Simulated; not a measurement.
# C2H7BS: what the fields show

The calculation's input:

```
crystal:
  periodic: [false, false, false]
  atoms:
    - {symbol: B, position_ang: [0.049256, -0.338105, -0.054357]}
    - {symbol: S, position_ang: [0.695637, -2.012365, -0.123290]}
    - {symbol: C, position_ang: [0.884763, 0.858589, 0.515682]}
    - {symbol: H, position_ang: [0.493586, 1.106516, 1.510825]}
    - {symbol: C, position_ang: [-1.413930, -0.132362, -0.580576]}
    - {symbol: H, position_ang: [1.927289, -1.784610, 0.363839]}
    - {symbol: H, position_ang: [0.749225, 1.761082, -0.088530]}
    - {symbol: H, position_ang: [1.953746, 0.668137, 0.624079]}
    - {symbol: H, position_ang: [-2.006421, 0.439053, 0.142047]}
    - {symbol: H, position_ang: [-1.953356, -1.049794, -0.822098]}
    - {symbol: H, position_ang: [-1.379894, 0.483659, -1.487720]}
basis:
  gaussian: {orbitals: def2-TZVPP}
hamiltonian: {xc: pbe0, dispersion: d4}
output: {orbitals: {seedname: orbitals}}
```

Run with:

```sh
dft run in.yaml --threads 4 --pin off --events-out ev --progress --plain --max-ram 9574MiB
```

The reactant side of a reaction path; geometry: PBE0-D4/def2-TZVP.

Method: RKS PBE0-D4/def2-TZVPP.

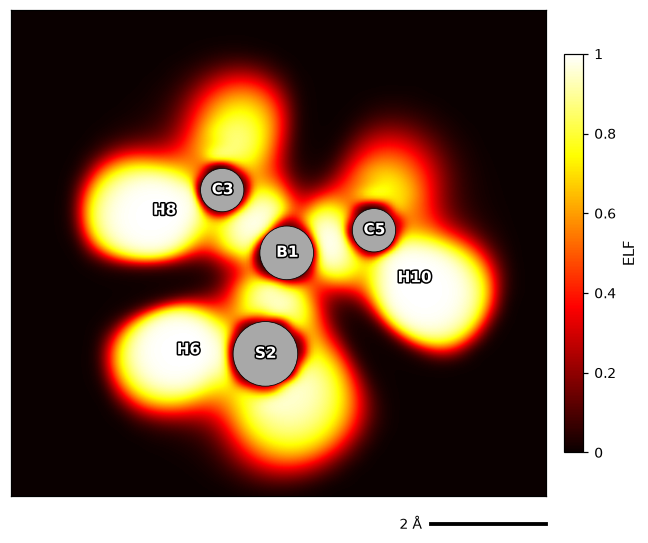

Figure 1. ELF on the plane of atoms B1, S2 and H6. Grey discs cover the atomic cores.

Read the bonding off the picture.

The plane passes through B, S, C and H nuclei.
C–B (1.57 Å): the ELF peaks at about 1 between the atoms: a shared electron pair.
B–S (1.80 Å): the ELF peaks at about 0.95 between the atoms (localised, covalent bonding).
C–H (1.09 Å): the ELF climbs to about 1 towards the hydrogen, as it does in any bond to H; a covalent bond by its length.
S–H (1.34 Å): the ELF climbs to about 1 towards the hydrogen.
The ELF also peaks beside S2, away from the bonds: lone-pair regions.

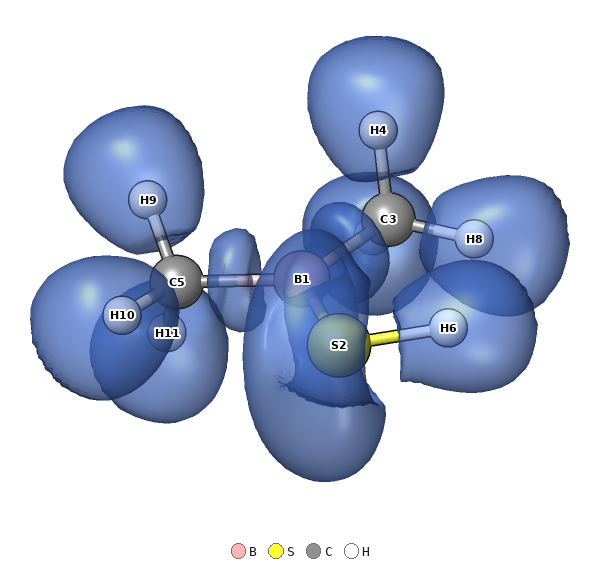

Figure 2. Isosurface of the electron localisation function at 0.8 (blue), seen at an oblique angle. Only the valence region is drawn (cores and ρ < 0.01 e/Å³ removed).

Identify the bonds, lone pairs and shells in this picture.

The ELF exceeds this value in two regions between bonded B–C atoms (shared pairs), seven regions around hydrogen nuclei and one region on S in which the atom's valence shell and bonds are merged.

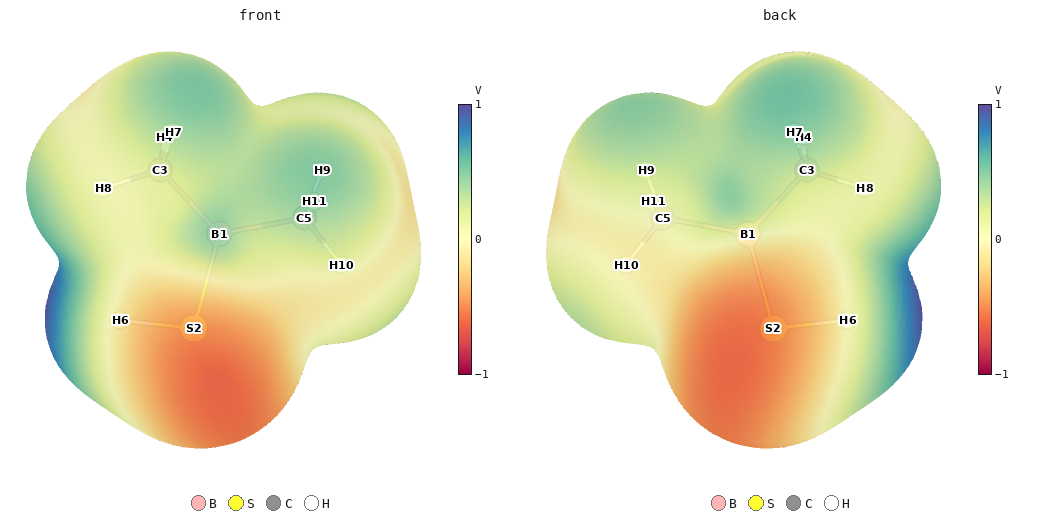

Figure 3. The molecular electrostatic potential painted on the density surface at 0.001 e/bohr³, seen from the front and from behind; the colour scale runs from red (negative) to blue (positive).

Where is the surface potential most negative and most positive?

The most negative region (about −0.6 V) lies over S2, the most positive (about +0.9 V) over H6.

Run time: the PBE0-D4/def2-TZVPP run behind this (11 atoms in its input) took 2.1 s on 4 threads of Arm Neoverse V1. The host was shared, and the program was a development build.
